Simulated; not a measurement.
# One shape, several levels: O2 (oxygen)

Wanted: a comparison of 6 runs (UHF/STO-3G, U-r2SCAN/STO-3G, U-r2SCAN0/STO-3G, U-revPBE/STO-3G, UB2PLYP/STO-3G, USVWN5/STO-3G) of O2 (oxygen). 

The results are computed with an electronic-structure code.

35 further runs of the same task are left out: 14 that didn't finish, 21 set aside as unsound or not needed.

## Step 1: The system as given

O2: 2 atoms, total charge 0, spin state triplet. As SMILES, `O=O`. The O2–O1 distance was set to 2.386 Å, away from the relaxed value.

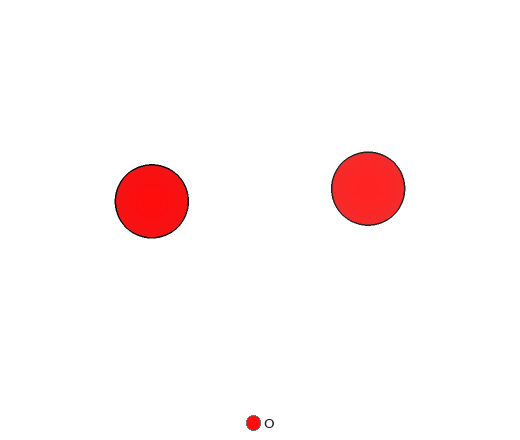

Viewed from a chosen angle; oxygen red.

## Step 2: A single-point energy at UHF/STO-3G (run 1)

input.yaml reads:

```yaml
crystal:
  periodic: [false, false, false]
  atoms:
    - {symbol: O, position_ang: [1.528639, -0.494547, 0.787344]}
    - {symbol: O, position_ang: [-0.509550, 0.164850, -0.262450]}
basis:
  gaussian: {orbitals: STO-3G}
magnetization: {spin_polarized: true, initial_magnetization: 2}
hamiltonian: {xc: hf}
accuracy: high
```

On the command line:

```sh
$ dft run input.yaml --threads 1 --pin off --max-ram 3480MiB --events-out events.jsonl --progress --plain --runs-dir runs
```

The program printed:

```text
Warning: RAYON_NUM_THREADS=1 ignored (pool sized by the plan → 1); use --threads N
Functional definition: HF
  name "HF"
  exchange = exact_x
  correlation = 0
143 factors; integrals over basis functions are off by at most 1.8e-8 eV
mean field evaluation 1: about -4001.7890 eV, gradient 1.2e0 eV
mean field evaluation 2: about -4001.7891 eV, gradient 1.1e0 eV
mean field evaluation 4: about -4001.8025 eV, gradient 5.4e-4 eV
mean field evaluation 8: about -4001.8025 eV, gradient 3.3e-6 eV
mean field evaluation 16: about -4002.9739 eV, gradient 7.3e0 eV
mean field evaluation 32: about -4015.3621 eV, gradient 9.9e-9 eV
mean field evaluation 64: about -4015.3633 eV, gradient 7.2e-3 eV
mean field evaluation 96: about -4015.3513 eV, gradient 7.5e-3 eV
mean field evaluation 128: about -4015.2837 eV, gradient 8.1e-1 eV
mean field evaluation 160: about -4015.2871 eV, gradient 1.2e-1 eV
mean field evaluation 192: about -4001.8028 eV, gradient 1.8e-2 eV
mean field -4015.36213723 eV, -147.5618368331 hartree, gradient 9.4e-9 eV, S^2 2.985994; 11 other end points of the search recorded, 0 dependent functions left out
reference -4015.36213723 eV, -147.5618368331 hartree; 9, 7 occupied and 1, 3 virtual orbitals, 143 factors
Total energy: -4015.36213723 eV, -147.5618368331 hartree
```

It took 0.2 s on 1 thread of Arm Neoverse V1, shared host.

## Step 3: A single-point energy at U-r2SCAN/STO-3G (run 2)

in.yaml reads:

```yaml
crystal:
  periodic: [false, false, false]
  atoms:
    - {symbol: O, position_ang: [1.528639, -0.494547, 0.787344]}
    - {symbol: O, position_ang: [-0.509550, 0.164850, -0.262450]}
basis:
  gaussian: {orbitals: STO-3G}
magnetization: {spin_polarized: true, initial_magnetization: 2}
hamiltonian: {xc: {name: r2SCAN}}
accuracy: high
```

On the command line:

```sh
$ dft run in.yaml --threads 1 --pin off --max-ram 3480MiB --events-out events.jsonl --progress --plain --runs-dir runs
```

The program printed:

```text
Warning: RAYON_NUM_THREADS=1 ignored (pool sized by the plan → 1); use --threads N
Functional definition: r2SCAN
  name "r2SCAN"
  parameter k0 = 0.174
  parameter k1 = 0.065
  parameter a1 = 4.9479
  exchange = r2scan_x(k0 = k0, k1 = k1, a1 = a1)
  correlation = r2scan_c
143 factors; integrals over basis functions are off by at most 1.8e-8 eV
mean field evaluation 1: about -4025.3687 eV, gradient 4.4e-1 eV
mean field evaluation 2: about -4026.6518 eV, gradient 3.1e-1 eV
mean field evaluation 4: about -4026.6394 eV, gradient 9.8e-2 eV
mean field evaluation 8: about -4026.6395 eV, gradient 6.4e-4 eV
mean field evaluation 16: about -4026.6395 eV, gradient 9.1e-7 eV
mean field evaluation 32: about -4026.6395 eV, gradient 2.6e-6 eV
mean field evaluation 64: about -4026.6394 eV, gradient 9.9e-2 eV
mean field evaluation 96: about -4026.6610 eV, gradient 1.4e-1 eV
mean field evaluation 128: about -4027.4805 eV, gradient 3.6e-2 eV
mean field evaluation 160: about -4026.6395 eV, gradient 3.9e-7 eV
mean field evaluation 192: about -4026.1032 eV, gradient 8.6e-3 eV
mean field evaluation 224: about -4026.6841 eV, gradient 1.2e-1 eV
mean field evaluation 256: about -4027.4716 eV, gradient 1.7e-1 eV
mean field evaluation 288: about -4027.4478 eV, gradient 1.2e-1 eV
mean field evaluation 320: about -4027.4531 eV, gradient 3.0e-2 eV
mean field evaluation 352: about -4027.4585 eV, gradient 4.4e-2 eV
mean field evaluation 384: about -4027.4656 eV, gradient 8.3e-2 eV
mean field evaluation 416: about -4025.7123 eV, gradient 3.5e-1 eV
mean field evaluation 448: about -4027.4539 eV, gradient 1.2e-1 eV
mean field evaluation 480: about -4027.4544 eV, gradient 8.9e-2 eV
mean field evaluation 512: about -4027.2909 eV, gradient 2.3e-1 eV
mean field -4027.47929333 eV, -148.0071341064 hartree, gradient 5.5e-9 eV, S^2 2.906142; 34 other end points of the search recorded, 0 dependent functions left out
reference -4027.47929347 eV, -148.0071341116 hartree; 9, 7 occupied and 1, 3 virtual orbitals, 143 factors
Total energy: -4027.47929347 eV, -148.0071341116 hartree
```

Wall time 64 s (1 thread of Arm Neoverse V1, shared host); peak memory 0.14 GiB.

Runs 3 to 5 aren't shown in full; the table further down has their settings and results.

## Step 4: The energy at USVWN5/STO-3G (run 6)

run.yaml reads:

```yaml
crystal:
  periodic: [false, false, false]
  atoms:
    - {symbol: O, position_ang: [1.528639, -0.494547, 0.787344]}
    - {symbol: O, position_ang: [-0.509550, 0.164850, -0.262450]}
basis:
  gaussian: {orbitals: STO-3G}
magnetization: {spin_polarized: true, initial_magnetization: 2}
hamiltonian: {xc: {name: SVWN5}}
accuracy: high
```

On the command line:

```sh
$ dft run run.yaml --threads 1 --pin off --max-ram 3480MiB --events-out events.jsonl --progress --plain --runs-dir runs
```

The program printed:

```text
Warning: RAYON_NUM_THREADS=1 ignored (pool sized by the plan → 1); use --threads N
Functional definition: SVWN5
  name "SVWN5"
  exchange = slater_x
  correlation = vwn5_c
143 factors; integrals over basis functions are off by at most 1.8e-8 eV
mean field evaluation 1: about -3996.8923 eV, gradient 5.7e-1 eV
mean field evaluation 2: about -3996.9191 eV, gradient 3.8e-1 eV
mean field evaluation 4: about -3996.9129 eV, gradient 9.2e-2 eV
mean field evaluation 8: about -3996.8816 eV, gradient 3.2e-1 eV
mean field evaluation 16: about -3997.0888 eV, gradient 1.4e-1 eV
mean field evaluation 32: about -3997.4448 eV, gradient 2.0e-3 eV
mean field evaluation 64: about -3997.0968 eV, gradient 1.4e-2 eV
mean field evaluation 96: about -3997.4448 eV, gradient 4.8e-4 eV
mean field evaluation 128: about -3997.3478 eV, gradient 2.0e0 eV
mean field evaluation 160: about -3996.9130 eV, gradient 1.3e-6 eV
mean field evaluation 192: about -3996.5132 eV, gradient 4.4e-7 eV
mean field evaluation 224: about -3997.0572 eV, gradient 3.1e-4 eV
mean field evaluation 256: about -3997.0967 eV, gradient 1.3e-2 eV
mean field evaluation 288: about -3997.2166 eV, gradient 6.6e-2 eV
mean field evaluation 320: about -3997.4435 eV, gradient 8.8e-2 eV
mean field evaluation 352: about -3996.9337 eV, gradient 4.2e-2 eV
mean field evaluation 384: about -3997.3368 eV, gradient 1.2e0 eV
mean field evaluation 416: about -3997.4427 eV, gradient 1.0e-1 eV
mean field evaluation 448: about -3997.4401 eV, gradient 7.7e-2 eV
mean field evaluation 480: about -3996.8356 eV, gradient 8.4e-1 eV
mean field evaluation 512: about -3996.2530 eV, gradient 2.6e-1 eV
mean field evaluation 544: about -3997.4388 eV, gradient 2.5e-1 eV
mean field evaluation 576: about -3997.0459 eV, gradient 4.1e0 eV
mean field evaluation 608: about -3996.9364 eV, gradient 1.5e-2 eV
mean field -3997.44476350 eV, -146.9033854933 hartree, gradient 3.9e-9 eV, S^2 2.991387; 42 other end points of the search recorded, 0 dependent functions left out
reference -3997.44476415 eV, -146.9033855172 hartree; 9, 7 occupied and 1, 3 virtual orbitals, 143 factors
Total energy: -3997.44476415 eV, -146.9033855172 hartree
```

Run time: 7.2 s. Hardware: 1 thread of Arm Neoverse V1, shared host.

## Step 5: All runs side by side

| run | level | frozen core orbitals | energy (Eh) | ⟨S²⟩ | wall time |
| --- | --- | --- | --- | --- | --- |
| 1 | UHF/STO-3G | – | -147.561837 | 2.986 | 0.2 s |
| 2 | U-r2SCAN/STO-3G | – | -148.007134 | 2.906 | 64 s |
| 3 | U-r2SCAN0/STO-3G | – | -148.017652 | 2.953 | 27 s |
| 4 | U-revPBE/STO-3G | – | -148.020977 | 2.996 | 11 s |
| 5 | UB2PLYP/STO-3G | 2 | -147.901289 | 2.969 | 6.9 s |
| 6 | USVWN5/STO-3G | – | -146.903386 | 2.991 | 7.2 s |

## Step 6: Summary of results

```
           quantity          value
run 6: total energy  -146.90339 Eh
        run 6: ⟨S²⟩          2.991
```

What this shows: Totals of different functionals can't be ranked against each other. In runs 1, 2, 3, 4, 5, 6 the basis is minimal, so the values are rough. Spin contamination of the reference: run 4 ⟨S²⟩ = 3.00, run 6 ⟨S²⟩ = 2.99, run 1 ⟨S²⟩ = 2.99, run 5 ⟨S²⟩ = 2.97, run 3 ⟨S²⟩ = 2.95, run 2 ⟨S²⟩ = 2.91. Where it is this large, the reference is a mixture of spin states, and values that rest on it are in doubt. All runs together took 1.9 min, the longest 64 s.
